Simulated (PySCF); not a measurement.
**Ways to converge the SCF of LiCd**

The same problem is solved with other solver options, one edit a run.

Program: PySCF 2.14.0. Level of theory: method and basis as typed in the scripts. These are calculated values, not measurements.

5 further runs of the same task are left out: 5 that didn't finish.

## 1. Where the work starts

LiCd: 2 atoms, charge 0, spin multiplicity 2.

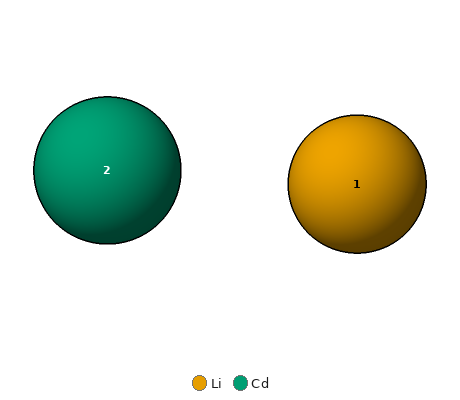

Start geometry, drawn with lithium amber, cadmium teal; atoms are numbered from 1 in the order of the file.

## 2. Base script

Contents of input.py:

```python
from pyscf import gto, scf

mol = gto.M(
    atom='Li 0 0 0; Cd 0 0 2.685',
    basis='def2-svpd',
    ecp={'Cd': 'def2-svpd'},
    charge=0,
    spin=1,
    verbose=3,
)
mf = scf.ROHF(mol)
mf.kernel()
mf.mulliken_pop()
mf.dip_moment()
print('orbital energies (hartree):', mf.mo_energy[..., max(0, mol.nelec[1]-3):mol.nelec[0]+3].round(4))
```

The run is started by

```bash
$ OMP_NUM_THREADS=1 python input.py
```

The log of this run is left out.

Base result: E(SCF) = -174.260728 Eh, μ = 1.78 D.

The bond length is a typed value, not an optimised one.

## 3. Second-order solver on

Edit 1 changes second-order solver: off → on.

input.py, as its differences from that of step 2:

```diff
@@ -11,2 +11,3 @@
 mf = scf.ROHF(mol)
+mf = mf.newton()
 mf.kernel()
```

The run is started by

```bash
$ OMP_NUM_THREADS=1 python input.py
```

The log of the run:

```text
converged SCF energy = -174.260728057671
 ** Mulliken pop  **
pop of  0 Li 1s           1.99500
pop of  0 Li 2s           0.67402
pop of  0 Li 3s           0.15725
pop of  0 Li 2px          0.00009
pop of  0 Li 2py          0.00009
pop of  0 Li 2pz          0.01776
pop of  0 Li 3px          0.00071
pop of  0 Li 3py          0.00071
pop of  0 Li 3pz          0.06848
pop of  0 Li 4px          0.00004
pop of  0 Li 4py          0.00004
pop of  0 Li 4pz          0.03434
pop of  1 Cd 4s          -0.38150
pop of  1 Cd 5s           1.65483
pop of  1 Cd 6s           0.71756
pop of  1 Cd 7s           1.03595
pop of  1 Cd 8s           0.84580
pop of  1 Cd 4px          1.98404
pop of  1 Cd 4py          1.98404
pop of  1 Cd 4pz          1.98467
pop of  1 Cd 5px          0.01599
pop of  1 Cd 5py          0.01599
pop of  1 Cd 5pz          0.04091
pop of  1 Cd 6px         -0.00001
pop of  1 Cd 6py         -0.00001
pop of  1 Cd 6pz          0.11036
pop of  1 Cd 7px          0.00000
pop of  1 Cd 7py          0.00000
pop of  1 Cd 7pz          0.04529
pop of  1 Cd 4dxy         1.83681
pop of  1 Cd 4dyz         1.83247
pop of  1 Cd 4dz^2        1.82858
pop of  1 Cd 4dxz         1.83247
pop of  1 Cd 4dx2-y2      1.83681
pop of  1 Cd 5dxy         0.16319
pop of  1 Cd 5dyz         0.16666
pop of  1 Cd 5dz^2        0.17071
pop of  1 Cd 5dxz         0.16666
pop of  1 Cd 5dx2-y2      0.16319
pop of  1 Cd 4f-3         0.00000
pop of  1 Cd 4f-2         0.00000
pop of  1 Cd 4f-1         0.00000
pop of  1 Cd 4f+0         0.00000
pop of  1 Cd 4f+1         0.00000
pop of  1 Cd 4f+2         0.00000
pop of  1 Cd 4f+3         0.00000
 ** Mulliken atomic charges  **
charge of    0Li =      0.05146
charge of    1Cd =     -0.05146
Dipole moment(X, Y, Z, Debye):  0.00000, -0.00000,  1.78427
orbital energies (hartree): [-0.7414 -0.7414 -0.3167 -0.0637  0.0222  0.0222  0.037 ]
```

Wall time 1.1 s (1 thread of Arm Neoverse V1, shared host).

Result: E(SCF) = -174.260728 Eh (no change), μ = 1.78 D.

## 4. Initial guess atom

Edit 2 changes initial guess: minao → atom.

input.py, as its differences from that of step 2:

```diff
@@ -11,2 +11,3 @@
 mf = scf.ROHF(mol)
+mf.init_guess = 'atom'
 mf.kernel()
```

The run is started by

```bash
$ OMP_NUM_THREADS=1 python input.py
```

The log of the run:

```text
converged SCF energy = -174.260728057745
 ** Mulliken pop  **
pop of  0 Li 1s           1.99500
pop of  0 Li 2s           0.67403
pop of  0 Li 3s           0.15724
pop of  0 Li 2px          0.00009
pop of  0 Li 2py          0.00009
pop of  0 Li 2pz          0.01776
pop of  0 Li 3px          0.00071
pop of  0 Li 3py          0.00071
pop of  0 Li 3pz          0.06848
pop of  0 Li 4px          0.00004
pop of  0 Li 4py          0.00004
pop of  0 Li 4pz          0.03433
pop of  1 Cd 4s          -0.38150
pop of  1 Cd 5s           1.65483
pop of  1 Cd 6s           0.71756
pop of  1 Cd 7s           1.03594
pop of  1 Cd 8s           0.84580
pop of  1 Cd 4px          1.98404
pop of  1 Cd 4py          1.98404
pop of  1 Cd 4pz          1.98467
pop of  1 Cd 5px          0.01599
pop of  1 Cd 5py          0.01599
pop of  1 Cd 5pz          0.04091
pop of  1 Cd 6px         -0.00001
pop of  1 Cd 6py         -0.00001
pop of  1 Cd 6pz          0.11037
pop of  1 Cd 7px          0.00000
pop of  1 Cd 7py          0.00000
pop of  1 Cd 7pz          0.04529
pop of  1 Cd 4dxy         1.83681
pop of  1 Cd 4dyz         1.83248
pop of  1 Cd 4dz^2        1.82858
pop of  1 Cd 4dxz         1.83248
pop of  1 Cd 4dx2-y2      1.83681
pop of  1 Cd 5dxy         0.16319
pop of  1 Cd 5dyz         0.16666
pop of  1 Cd 5dz^2        0.17071
pop of  1 Cd 5dxz         0.16666
pop of  1 Cd 5dx2-y2      0.16319
pop of  1 Cd 4f-3         0.00000
pop of  1 Cd 4f-2         0.00000
pop of  1 Cd 4f-1         0.00000
pop of  1 Cd 4f+0         0.00000
pop of  1 Cd 4f+1         0.00000
pop of  1 Cd 4f+2         0.00000
pop of  1 Cd 4f+3         0.00000
 ** Mulliken atomic charges  **
charge of    0Li =      0.05147
charge of    1Cd =     -0.05147
Dipole moment(X, Y, Z, Debye):  0.00000,  0.00000,  1.78396
orbital energies (hartree): [-0.7414 -0.7414 -0.3167 -0.0637  0.0222  0.0222  0.037 ]
```

It took 0.82 s on 1 thread of Arm Neoverse V1, shared host.

Outcome: E(SCF) = -174.260728 Eh (no change), μ = 1.78 D.

## 5. Convergence threshold 1e-13 hartree

Edit 3 changes convergence threshold: default → 1e-13 hartree.

input.py, as its differences from that of step 2:

```diff
@@ -11,2 +11,3 @@
 mf = scf.ROHF(mol)
+mf.conv_tol = 1e-13
 mf.kernel()
```

The run is started by

```bash
$ OMP_NUM_THREADS=1 python input.py
```

The log of the run:

```text
converged SCF energy = -174.260728057752
 ** Mulliken pop  **
pop of  0 Li 1s           1.99500
pop of  0 Li 2s           0.67403
pop of  0 Li 3s           0.15725
pop of  0 Li 2px          0.00009
pop of  0 Li 2py          0.00009
pop of  0 Li 2pz          0.01776
pop of  0 Li 3px          0.00071
pop of  0 Li 3py          0.00071
pop of  0 Li 3pz          0.06848
pop of  0 Li 4px          0.00004
pop of  0 Li 4py          0.00004
pop of  0 Li 4pz          0.03433
pop of  1 Cd 4s          -0.38150
pop of  1 Cd 5s           1.65483
pop of  1 Cd 6s           0.71756
pop of  1 Cd 7s           1.03594
pop of  1 Cd 8s           0.84579
pop of  1 Cd 4px          1.98404
pop of  1 Cd 4py          1.98404
pop of  1 Cd 4pz          1.98467
pop of  1 Cd 5px          0.01599
pop of  1 Cd 5py          0.01599
pop of  1 Cd 5pz          0.04091
pop of  1 Cd 6px         -0.00001
pop of  1 Cd 6py         -0.00001
pop of  1 Cd 6pz          0.11038
pop of  1 Cd 7px          0.00000
pop of  1 Cd 7py          0.00000
pop of  1 Cd 7pz          0.04529
pop of  1 Cd 4dxy         1.83681
pop of  1 Cd 4dyz         1.83248
pop of  1 Cd 4dz^2        1.82858
pop of  1 Cd 4dxz         1.83248
pop of  1 Cd 4dx2-y2      1.83681
pop of  1 Cd 5dxy         0.16319
pop of  1 Cd 5dyz         0.16666
pop of  1 Cd 5dz^2        0.17071
pop of  1 Cd 5dxz         0.16666
pop of  1 Cd 5dx2-y2      0.16319
pop of  1 Cd 4f-3         0.00000
pop of  1 Cd 4f-2         0.00000
pop of  1 Cd 4f-1         0.00000
pop of  1 Cd 4f+0         0.00000
pop of  1 Cd 4f+1         0.00000
pop of  1 Cd 4f+2         0.00000
pop of  1 Cd 4f+3         0.00000
 ** Mulliken atomic charges  **
charge of    0Li =      0.05147
charge of    1Cd =     -0.05147
Dipole moment(X, Y, Z, Debye): -0.00000, -0.00000,  1.78395
orbital energies (hartree): [-0.7414 -0.7414 -0.3167 -0.0637  0.0222  0.0222  0.037 ]
```

It took 0.81 s on 1 thread of Arm Neoverse V1, shared host.

This run: E(SCF) = -174.260728 Eh (no change), μ = 1.78 D.

## 6. Initial guess sap

Edit 4 changes initial guess: minao → sap.

input.py, as its differences from that of step 2:

```diff
@@ -11,2 +11,3 @@
 mf = scf.ROHF(mol)
+mf.init_guess = 'sap'
 mf.kernel()
```

The run is started by

```bash
$ OMP_NUM_THREADS=1 python input.py
```

The log of the run:

```text
Found SAP basis sapgrasplarge

WARN: SAP basis coefficients must be equal or closeto total electronic charge: -51.0 !≃ 23
Check fails with value 28.0

converged SCF energy = -174.260728057748
 ** Mulliken pop  **
pop of  0 Li 1s           1.99500
pop of  0 Li 2s           0.67403
pop of  0 Li 3s           0.15724
pop of  0 Li 2px          0.00009
pop of  0 Li 2py          0.00009
pop of  0 Li 2pz          0.01776
pop of  0 Li 3px          0.00071
pop of  0 Li 3py          0.00071
pop of  0 Li 3pz          0.06848
pop of  0 Li 4px          0.00004
pop of  0 Li 4py          0.00004
pop of  0 Li 4pz          0.03433
pop of  1 Cd 4s          -0.38150
pop of  1 Cd 5s           1.65483
pop of  1 Cd 6s           0.71756
pop of  1 Cd 7s           1.03594
pop of  1 Cd 8s           0.84580
pop of  1 Cd 4px          1.98404
pop of  1 Cd 4py          1.98404
pop of  1 Cd 4pz          1.98467
pop of  1 Cd 5px          0.01599
pop of  1 Cd 5py          0.01599
pop of  1 Cd 5pz          0.04091
pop of  1 Cd 6px         -0.00001
pop of  1 Cd 6py         -0.00001
pop of  1 Cd 6pz          0.11038
pop of  1 Cd 7px          0.00000
pop of  1 Cd 7py          0.00000
pop of  1 Cd 7pz          0.04529
pop of  1 Cd 4dxy         1.83681
pop of  1 Cd 4dyz         1.83248
pop of  1 Cd 4dz^2        1.82858
pop of  1 Cd 4dxz         1.83248
pop of  1 Cd 4dx2-y2      1.83681
pop of  1 Cd 5dxy         0.16319
pop of  1 Cd 5dyz         0.16666
pop of  1 Cd 5dz^2        0.17071
pop of  1 Cd 5dxz         0.16666
pop of  1 Cd 5dx2-y2      0.16319
pop of  1 Cd 4f-3         0.00000
pop of  1 Cd 4f-2         0.00000
pop of  1 Cd 4f-1         0.00000
pop of  1 Cd 4f+0         0.00000
pop of  1 Cd 4f+1         0.00000
pop of  1 Cd 4f+2         0.00000
pop of  1 Cd 4f+3         0.00000
 ** Mulliken atomic charges  **
charge of    0Li =      0.05147
charge of    1Cd =     -0.05147
Dipole moment(X, Y, Z, Debye): -0.00000,  0.00000,  1.78393
orbital energies (hartree): [-0.7414 -0.7414 -0.3167 -0.0637  0.0222  0.0222  0.037 ]
```

Wall time 0.81 s (1 thread of Arm Neoverse V1, shared host).

Outcome: E(SCF) = -174.260728 Eh (no change), μ = 1.78 D.

## 7. Comparison

| run | E(SCF) (hartree) | from base (eV) | SCF dipole (D) |
| --- | --- | --- | --- |
| base | -174.260728 | 0 | 1.78 |
| second-order solver on | -174.260728 | 0.0000 | 1.78 |
| initial guess atom | -174.260728 | 0.0000 | 1.78 |
| convergence threshold 1e-13 hartree | -174.260728 | 0.0000 | 1.78 |
| initial guess sap | -174.260728 | 0.0000 | 1.78 |

Wall time on 1 thread of Arm Neoverse V1, shared host, start-up included: base 0.83 s; second-order solver on 1.1 s; initial guess atom 0.82 s; convergence threshold 1e-13 hartree 0.81 s; initial guess sap 0.81 s.

**Reading.** No change of the SCF energy comes from second-order solver on or initial guess atom or convergence threshold 1e-13 hartree or initial guess sap.
